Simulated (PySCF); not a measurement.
Consider C$_{3}$H$_{10}$N$_{2}$Si (SMILES CN1CCN[SiH2]1).

```xyz
16

C     1.9977   -0.1562    0.5911
N     0.5941    0.0112    0.3650
C    -0.0457   -1.0364   -0.3898
C    -1.5445   -0.7072   -0.4626
N    -1.7596    0.6751   -0.0552
Si   -0.2746    1.4863    0.2859
H     2.3590    0.6706    1.1976
H     2.5707   -0.1789   -0.3465
H     2.1872   -1.0938    1.1242
H     0.1203   -2.0021    0.1025
H     0.3833   -1.1048   -1.4029
H    -2.1020   -1.3549    0.2251
H    -1.9225   -0.8910   -1.4721
H    -2.4390    1.1364   -0.6368
H     0.1616    2.4434   -0.7475
H    -0.3078    2.1078    1.6067
```

Geometry: GFN2-xTB, coordinate held.

All numbers below come from PySCF, PBE0/pcSseg-1, SCF density, gas phase, non-relativistic.

Predict the electron density and electron localisation function between the atoms.

Answer. C–N (1.43 Å): ρ is about 2 e/Å³ halfway; the ELF peaks at about 0.95 between the atoms, as expected for localised, covalent bonding.
C–C (1.54 Å): the density is about 1.6 e/Å³ at the midpoint; the ELF peaks at about 0.95 between the atoms: a covalent bond.
C–H (1.09 Å): the density is about 2 e/Å³ at the midpoint; the ELF climbs to about 1 towards the hydrogen, as it does in any bond to H: a covalent bond by its length.

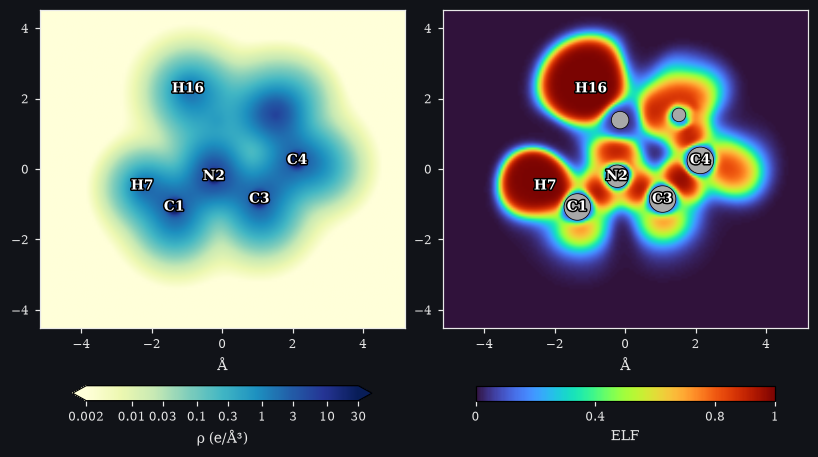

Computed electron density and electron localisation function on the plane of atoms C1, N2 and C3, in this order. Grey discs cover the atomic cores in the ELF map. 

The PBE0/pcSseg-1 NMR shielding run behind this (16 atoms in its input) took 18 s (wall time) on one thread of Arm Neoverse V2, with a peak memory of 0.72 GiB. The host was shared with other jobs, which can slow a run.
